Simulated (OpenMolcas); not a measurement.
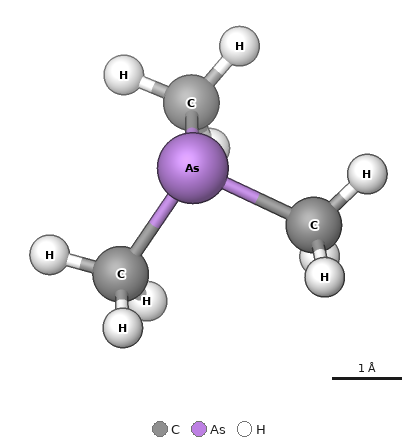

**Figure 1.** The structure as given in the input (ball-and-stick view, seen at a tilt). Bond lengths as drawn: As–C 1.98 Å and C–H 1.09 Å.

**Single-point calculation, with input and output: C$_{3}$H$_{9}$As (part 1 of 2)**

The run: single-point calculation of C$_{3}$H$_{9}$As, SMILES C[As](C)C. Method and program: HF/ANO-RCC-VDZP, RHF, DKH2 (OpenMolcas 26.06).

The geometry comes from this level: GFN2-xTB.

### The input
```
* C3H9As Hartree-Fock
>>> EXPORT MOLCAS_PRINT=2
&GATEWAY
COORD
13
bohr
C     -1.08768856     2.70593663    -1.35510371
As     1.15619113    -0.26703720    -1.60677743
C      2.67318768     0.06623490     1.78741635
C     -1.41071835    -2.81181799    -0.67548260
H      0.01186748     4.44282171    -1.45718671
H     -2.12979693     2.68666143     0.41887669
H     -2.43438299     2.71307980    -2.91146325
H      1.21775841     0.32539194     3.21903507
H      3.76019594    -1.61979764     2.24809379
H      3.95001893     1.67953189     1.84333335
H     -0.51466691    -4.62688103    -0.30216721
H     -2.75153572    -3.06817823    -2.21534483
H     -2.44041121    -2.22592730     1.00678939
BASIS=ANO-RCC-VDZP
GROUP=NoSym
RICD
&SEWARD
&SCF
PRORBITALS=1 1
```

Run on 1 thread of Arm Neoverse V2, 24 GiB of memory available, shared host.

Launched with:
```bash
export MOLCAS_MEM=1860
pymolcas step1.input > step1.log
```

### Log
```
--- Start Module: gateway ---

                                              &GATEWAY

                       available to each process: 1.9 GB of memory, 1 thread

++    Symmetry information:
      ---------------------

                    Character Table for C1

                             E
                    a        1  x, y, xy, Rz, z, xz, Ry, yz, Rx, I
--

++    Basis set information:
      ----------------------

      Basis set label: C.ANO-RCC...3S2P1D.

      Electronic valence basis set:
      ------------------
      Associated Effective Charge   6.000000 au
      Associated Actual Charge      6.000000 au
      Nuclear Model: Point charge

      Shell  nPrim  nBasis  Cartesian Spherical Contaminant
         s      14       3        X
         p       9       2        X
         d       4       1                 X

      Basis set label: AS.ANO-RCC...5S4P2D.

      Electronic valence basis set:
      ------------------
      Associated Effective Charge  33.000000 au
      Associated Actual Charge     33.000000 au
      Nuclear Model: Point charge

      Shell  nPrim  nBasis  Cartesian Spherical Contaminant
         s      20       5        X
         p      17       4        X
         d      11       2                 X

      Basis set label: C.ANO-RCC...3S2P1D.

      Electronic valence basis set:
      ------------------
      Associated Effective Charge   6.000000 au
      Associated Actual Charge      6.000000 au
      Nuclear Model: Point charge

      Shell  nPrim  nBasis  Cartesian Spherical Contaminant
         s      14       3        X
         p       9       2        X
         d       4       1                 X

      Basis set label: H.ANO-RCC...2S1P.

      Electronic valence basis set:
      ------------------
      Associated Effective Charge   1.000000 au
      Associated Actual Charge      1.000000 au
      Nuclear Model: Point charge

      Shell  nPrim  nBasis  Cartesian Spherical Contaminant
         s       8       2        X
         p       4       1        X
--

++    Molecular structure info:
      -------------------------

                    ************************************************
                    **** Cartesian Coordinates / bohr, angstrom ****
                    ************************************************

     Center  Label                x              y              z                     x              y              z
        1      C1              -1.087689       2.705937      -1.355104             -0.575580       1.431920      -0.717090
        2      AS2              1.156191      -0.267037      -1.606777              0.611830      -0.141310      -0.850270
        3      C3               2.673188       0.066235       1.787416              1.414590       0.035050       0.945860
        4      C4              -1.410718      -2.811818      -0.675483             -0.746520      -1.487950      -0.357450
        5      H5               0.011867       4.442822      -1.457187              0.006280       2.351040      -0.771110
        6      H6              -2.129797       2.686661       0.418877             -1.127040       1.421720       0.221660
        7      H7              -2.434383       2.713080      -2.911463             -1.288220       1.435700      -1.540680
        8      H8               1.217758       0.325392       3.219035              0.644410       0.172190       1.703440
        9      H9               3.760196      -1.619798       2.248094              1.989810      -0.857160       1.189640
       10      H10              3.950019       1.679532       1.843333              2.090260       0.888770       0.975450
       11      H11             -0.514667      -4.626881      -0.302167             -0.272350      -2.448440      -0.159900
       12      H12             -2.751536      -3.068178      -2.215345             -1.456050      -1.623610      -1.172310
       13      H13             -2.440411      -2.225927       1.006789             -1.291410      -1.177910       0.532770

                    ***************************************
                    *    InterNuclear Distances / bohr    *
                    ***************************************

               1 C1            2 AS2           3 C3            4 C4            5 H5            6 H6
    1 C1       0.000000
    2 AS2      3.733217        0.000000
    3 C3       5.566655        3.732680        0.000000
    4 C4       5.568828        3.732592        5.570220        0.000000
    5 H5       2.058207        4.849188        6.063381        7.434017        0.000000
    6 H6       2.057515        4.860589        5.639876        5.652254        3.345211        0.000000
    7 H7       2.058128        4.845155        7.427822        6.047478        3.330326        3.344344
    8 H8       5.648436        4.862430        2.057904        5.649623        6.346215        4.962117
    9 H9       7.429468        4.844671        2.058280        6.058594        8.033332        7.522210
   10 H10      6.054916        4.847460        2.058191        7.433314        5.834230        6.325152
   11 H11      7.430158        4.847887        6.046000        2.058331        9.158101        7.524391
   12 H12      6.070322        4.846347        7.434667        2.057836        8.039050        6.359549
   13 H13      5.633088        4.858346        5.657940        2.057565        7.520443        4.957383

               7 H7            8 H8            9 H9           10 H10          11 H11          12 H12
    7 H7       0.000000
    8 H8       7.524772        0.000000
    9 H9       9.152468        3.345217        0.000000
   10 H10      8.027260        3.345370        3.329480        0.000000
   11 H11      8.023014        6.318637        5.815568        8.019192        0.000000
   12 H12      5.831647        7.536849        8.026378        9.161029        3.330673        0.000000
   13 H13      6.304485        4.978500        6.352618        7.535915        3.344613        3.344897

              13 H13
   13 H13      0.000000

                    *******************************************
                    *    InterNuclear Distances / angstrom    *
                    *******************************************

               1 C1            2 AS2           3 C3            4 C4            5 H5            6 H6
    1 C1       0.000000
    2 AS2      1.975533        0.000000
    3 C3       2.945747        1.975249        0.000000
    4 C4       2.946897        1.975203        2.947633        0.000000
    5 H5       1.089156        2.566080        3.208603        3.933912        0.000000
    6 H6       1.088790        2.572113        2.984494        2.991044        1.770210        0.000000
    7 H7       1.089115        2.563945        3.930634        3.200188        1.762332        1.769750
    8 H8       2.989023        2.573087        1.088996        2.989652        3.358273        2.625839
    9 H9       3.931505        2.563689        1.089195        3.206070        4.251056        3.980582
   10 H10      3.204123        2.565165        1.089148        3.933541        3.087342        3.347126
   11 H11      3.931870        2.565392        3.199405        1.089222        4.846258        3.981736
   12 H12      3.212276        2.564576        3.934256        1.088960        4.254082        3.365328
   13 H13      2.980902        2.570926        2.994053        1.088817        3.979647        2.623334

               7 H7            8 H8            9 H9           10 H10          11 H11          12 H12
    7 H7       0.000000
    8 H8       3.981938        0.000000
    9 H9       4.843277        1.770213        0.000000
   10 H10      4.247843        1.770293        1.761885        0.000000
   11 H11      4.245596        3.343679        3.077466        4.243574        0.000000
   12 H12      3.085975        3.988329        4.247376        4.847808        1.762516        0.000000
   13 H13      3.336190        2.634509        3.361661        3.987834        1.769893        1.770043

              13 H13
   13 H13      0.000000

                    **************************************
                    *    Valence Bond Angles / degree    *
                    **************************************
                          Atom centers                 Phi
                      5 H5       1 C1       6 H6       108.74
                      5 H5       1 C1       7 H7       108.01
                      6 H6       1 C1       7 H7       108.70
                      8 H8       3 C3       9 H9       108.72
                      8 H8       3 C3      10 H10      108.73
                      9 H9       3 C3      10 H10      107.96
                     11 H11      4 C4      12 H12      108.03
                     11 H11      4 C4      13 H13      108.70
                     12 H12      4 C4      13 H13      108.74
--

            Nuclear Potential Energy            289.77863774 au

--- Stop Module: gateway /rc=_RC_ALL_IS_WELL_ ---
--- Module gateway spent 2 seconds ---

--- Start Module: seward ---

                                              &SEWARD

                       available to each process: 1.9 GB of memory, 1 thread

               SEWARD will generate:
                  Multipole Moment integrals up to order  2
                  Kinetic Energy integrals
                  Nuclear Attraction integrals (point charge)
                  One-Electron Hamiltonian integrals
                  Velocity integrals
                  Relativistic Douglas-Kroll-Hess integrals:
                    - Parametrization         : EXP
                    - DKH order of Hamiltonian: 2
                    - DKH order of Properties : 0
                         - multipole moment operators
                         - electric potential operators
                         - contact operators
                  Orbital angular momentum around (  0.7282  -0.1681  -1.0120 )
                  Velocity quadrupole around (  0.7282  -0.1681  -1.0120 )
                  Atomic mean-field integrals
                  RI decomposed two-electron repulsion integrals stored Cholesky style
                   - acCD auxiliary basis
                   - CD Threshold:   1.00E-04

                   Integrals are discarded if absolute value <: 1.00E-14
                   Integral cutoff threshold is set to       <: 1.00E-16

            Nuclear Potential Energy            289.77863774 au

      Basis set specifications :
      Symmetry species         a
      Basis functions          114

--- Stop Module: seward /rc=_RC_ALL_IS_WELL_ ---
--- Module seward spent 4 seconds ---

--- Start Module: scf ---

                                                &SCF

                       available to each process: 1.9 GB of memory, 1 thread

++    Input section:
      --------------

      Header of the integral files:

      Cartesian coordinates in angstrom:
      -----------------------------------------------------
      No.  Label        X            Y            Z
      -----------------------------------------------------
       1   C1        -0.57558000   1.43192000  -0.71709000
       2   AS2        0.61183000  -0.14131000  -0.85027000
       3   C3         1.41459000   0.03505000   0.94586000
       4   C4        -0.74652000  -1.48795000  -0.35745000
       5   H5         0.00628000   2.35104000  -0.77111000
       6   H6        -1.12704000   1.42172000   0.22166000
       7   H7        -1.28822000   1.43570000  -1.54068000
       8   H8         0.64441000   0.17219000   1.70344000
       9   H9         1.98981000  -0.85716000   1.18964000
      10   H10        2.09026000   0.88877000   0.97545000
      11   H11       -0.27235000  -2.44844000  -0.15990000
      12   H12       -1.45605000  -1.62361000  -1.17231000
      13   H13       -1.29141000  -1.17791000   0.53277000
      -----------------------------------------------------
      Nuclear repulsion energy =  289.77863774
--

++    Orbital specifications:
      -----------------------

      Symmetry species               1
                                     a
      Frozen orbitals                0
      Occupied orbitals             30
      Secondary orbitals            84
      Deleted orbitals               0
      Total number of orbitals     114
      Number of basis functions    114
--

      Molecular charge                           0.000

++    Optimization specifications:
      ----------------------------

      SCF Algorithm: LK-RI/DF
      LK screening threshold:                     4.50E-02
      Local-Exchange (LK) algorithm.
       - the density matrix is decomposed
      The actual AO density is used
      Number of density matrices in core                 5
      Maximum number of NDDO SCF iterations            400
      Maximum number of HF SCF iterations              400
      Threshold for SCF energy change             1.00E-09
      Threshold for density matrix                1.00E-04
      Threshold for Fock matrix                   1.50E-04
      Threshold for linear dependence             1.00E-09
      Threshold at which DIIS is turned on        1.50E-01
      Maximum depth in the DIIS procedure                5
      Maximum depth in the BFGS Hessian update          30
      Threshold at which QNR/C2DIIS is turned on  7.50E-02
      Threshold for Norm(delta) (QNR/C2DIIS)      1.00E-03
      All orbitals punched on: SCFORB
--

      Input vectors read from INPORB
      Orbital file label: *Guess orbitals

++ Convergence information
                                   SCF        iterations: Energy and convergence statistics
```

Time and hardware: the OpenMolcas run behind this (13 atoms in its input) took 9.9 s (wall time) on one thread of Arm Neoverse V2. The machine was shared, so the time is rough.
